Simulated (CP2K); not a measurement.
# Si2H4F2 (SMILES F[SiH2][SiH2]F): AM1

What is the energy difference between two shapes of Si2H4F2 at AM1? 

The calculation is run with CP2K 2026.2.

5 further runs of the same task are left out: 2 that didn't finish, 3 set aside as unsound or not needed.

### 1 The system as given

Si2H4F2: 8 atoms, total charge 0, spin state singlet. SMILES: `F[SiH2][SiH2]F`. Geometry: relaxed at PBE0-D4/def2-TZVP. This is one conformer, not always the lowest.

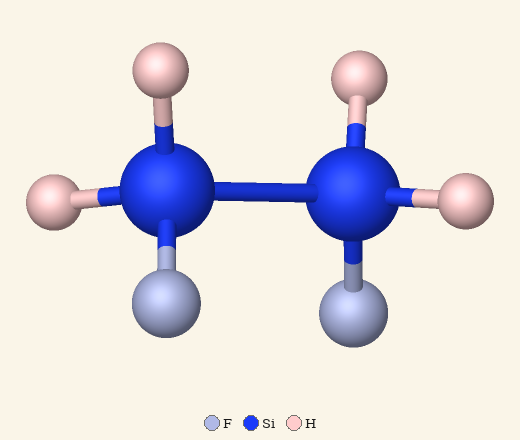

The structure, seen from a chosen angle (fluorine light blue, silicon blue, hydrogen pink).

### 2 A single-point energy at AM1

Input file molecule.xyz:

```xyz
8

F     -1.934800     1.205800    -0.274500
Si    -0.357800     1.128100     0.012400
Si     0.358600    -1.109600     0.044100
F      0.281000    -1.742000    -1.428800
H      0.340100     1.914200    -1.037000
H     -0.099800     1.743700     1.341600
H      1.774800    -1.164000     0.495400
H     -0.477100    -1.941900     0.946800
```

Input file gas.inp:

```
&GLOBAL
  PROJECT gas
  RUN_TYPE ENERGY
  PRINT_LEVEL MEDIUM
&END GLOBAL

&FORCE_EVAL
  METHOD Quickstep
  &DFT
    &QS
      METHOD AM1
      EPS_DEFAULT 1.0E-10
      &SE
        &COULOMB
          CUTOFF [angstrom] 50
          RC_RANGE [angstrom] 0
        &END COULOMB
        &EXCHANGE
          CUTOFF [angstrom] 50
          RC_RANGE [angstrom] 0
        &END EXCHANGE
      &END SE
    &END QS
    &POISSON
      PERIODIC NONE
      POISSON_SOLVER ANALYTIC
    &END POISSON
    ! SCF settings
    &SCF
      SCF_GUESS ATOMIC
      EPS_SCF 1.0E-06
      MAX_SCF 40
      &OT
        MINIMIZER DIIS
        PRECONDITIONER FULL_SINGLE_INVERSE
      &END OT
      &OUTER_SCF
        EPS_SCF 1.0E-06
        MAX_SCF 10
      &END OUTER_SCF
    &END SCF
    ! extra output
    &PRINT
      &MOMENTS
        PERIODIC F
        REFERENCE COM
        MAX_MOMENT 1
      &END MOMENTS
      &MO_CUBES
        NLUMO 1
        NHOMO -1
        WRITE_CUBE F
      &END MO_CUBES
      &HIRSHFELD OFF
      &END HIRSHFELD
    &END PRINT
  &END DFT
  ! atoms, cell and kinds
  &SUBSYS
    &CELL
      ABC 11.7 11.9 10.8
      PERIODIC NONE
    &END CELL
    &TOPOLOGY
      COORD_FILE_NAME molecule.xyz
      COORD_FILE_FORMAT XYZ
      &CENTER_COORDINATES
      &END CENTER_COORDINATES
    &END TOPOLOGY
  &END SUBSYS
&END FORCE_EVAL
```

Command:

```console
OMP_NUM_THREADS=1 cp2k.psmp -i gas.inp > gas.out 2>&1
```

The program printed:

```text
CP2K| version string:                                       CP2K version 2026.2
[...]
 GLOBAL| Method name                                                        CP2K
[...]
 GLOBAL| Run type                                                         ENERGY
[...]
                             - Atoms:                                          8
[...]
                             - Spherical basis functions:                     20
[...]
 Number of electrons:                                                         26
[...]
     1 OT DIIS     0.80E-01    0.0     0.51107570       -38.5220011038 -3.85E+01
[...]
    13 OT DIIS     0.80E-01    0.0     0.00000083       -43.9141272004 -4.07E-10
  *** SCF run converged in    13 steps ***
  Core-core repulsion energy [eV]:                           1378.43001008639249
  Core Hamiltonian energy [eV]:                             -1981.89116202188120
  Two-electron integral energy [eV]:                        -1183.00604007913284
  Electronic energy [eV]:                                   -2573.39418206144774
  Total energy [eV]:                                        -1194.96417197505502
  Atomic reference energy [eV]:                              1188.24654902087104
  Heat of formation [kcal/mol]:                              -154.91207772527866
[...]
 SE_DIPOLE| Moment [Debye]         -1.42399611      -0.47761992      -1.51483919
 SE_DIPOLE| Derivative [a.u.]       0.00000000       0.00000000       0.00000000
 *** WARNING in qs_scf_post_se.F:140 :: Printing of MO cube files not ***
 *** implemented for Semi-Empirical method.                           ***
 ENERGY| Total FORCE_EVAL ( QS ) energy [hartree]            -43.914127200375404
[...]
```

Wall time 0.52 s (1 thread of Arm Neoverse V2, shared host).

### 3 The distorted shape, same level

Input file molecule.xyz:

```xyz
8

F     -1.959057     1.165808    -0.297806
Si    -0.354208     1.166417     0.042553
Si     0.370147    -1.138968     0.067424
F      0.268051    -1.732520    -1.453415
H      0.316362     1.888905    -1.033136
H     -0.092577     1.756305     1.348685
H      1.766800    -1.160757     0.486106
H     -0.449880    -1.937685     0.936770
```

Input file calc.inp:

```
&global
    project_name calc
    run_type ENERGY
    print_level MEDIUM
&end global
&force_eval
    method Quickstep
    &dft
        charge 0
        multiplicity 1
        &qs
            method AM1
            eps_default 1.0E-10
            &se
                &coulomb
                    cutoff [angstrom] 50
                    rc_range [angstrom] 0
                &end coulomb
                &exchange
                    cutoff [angstrom] 50
                    rc_range [angstrom] 0
                &end exchange
            &end se
        &end qs
        &poisson
            periodic NONE
            poisson_solver ANALYTIC
        &end poisson
        &scf
            scf_guess ATOMIC
            eps_scf 1.0E-06
            max_scf 40
            &ot ON
                minimizer DIIS
                preconditioner FULL_SINGLE_INVERSE
            &end ot
            &outer_scf
                eps_scf 1.0E-06
                max_scf 10
            &end outer_scf
        &end scf
        # extra output
        &print
            &moments
                periodic F
                reference COM
                max_moment 1
            &end moments
            &mo_cubes
                nlumo 1
                nhomo -1
                write_cube F
            &end mo_cubes
            &hirshfeld OFF
            &end hirshfeld
        &end print
    &end dft
    # structure
    &subsys
        # box in angstrom
        &cell
            abc [angstrom] 11.7 11.8 10.8
            periodic NONE
        &end cell
        &topology
            coord_file_name molecule.xyz
            coord_file_format XYZ
            &center_coordinates
            &end center_coordinates
        &end topology
    &end subsys
&end force_eval
```

Command:

```console
OMP_NUM_THREADS=1 cp2k.psmp calc.inp > calc.out
```

The program printed:

```text
CP2K| version string:                                       CP2K version 2026.2
[...]
 GLOBAL| Method name                                                        CP2K
[...]
 GLOBAL| Run type                                                         ENERGY
[...]
                             - Atoms:                                          8
[...]
                             - Spherical basis functions:                     20
[...]
 Number of electrons:                                                         26
[...]
     1 OT DIIS     0.80E-01    0.0     0.51338496       -38.5454097894 -3.85E+01
[...]
    15 OT DIIS     0.80E-01    0.0     0.00000036       -43.9175178469 -9.68E-11
  *** SCF run converged in    15 steps ***
  Core-core repulsion energy [eV]:                           1370.48991569273903
  Core Hamiltonian energy [eV]:                             -1980.57366158924651
  Two-electron integral energy [eV]:                        -1169.94538052703115
  Electronic energy [eV]:                                   -2565.54635185276220
  Total energy [eV]:                                        -1195.05643616002294
  Atomic reference energy [eV]:                              1188.24654902087104
  Heat of formation [kcal/mol]:                              -157.03974054447963
[...]
 SE_DIPOLE| Moment [Debye]         -1.57268908      -0.57415040      -1.80616562
 SE_DIPOLE| Derivative [a.u.]       0.00000000       0.00000000       0.00000000
 *** WARNING in qs_scf_post_se.F:140 :: Printing of MO cube files not ***
 *** implemented for Semi-Empirical method.                           ***
 ENERGY| Total FORCE_EVAL ( QS ) energy [hartree]            -43.917517846931801
[...]
```

Wall time 0.54 s (1 thread of Arm Neoverse V2, shared host).

### 4 Outcome

Level: AM1.

| quantity | value |
| --- | --- |
| first shape: total energy | -43.91413 Eh |
| first shape: dipole moment | 2.13 D |
| first shape: heat of formation | -154.9 kcal/mol |
| distorted shape: total energy | -43.91752 Eh |
| distorted shape: dipole moment | 2.46 D |
| distorted shape: heat of formation | -157.0 kcal/mol |
| energy change with the atoms displaced | -0.092 eV |

**Reading.** With the atoms displaced the energy falls by 0.09 eV (8.9 kJ/mol). The first shape isn't relaxed at this level, so the change isn't measured from a minimum.
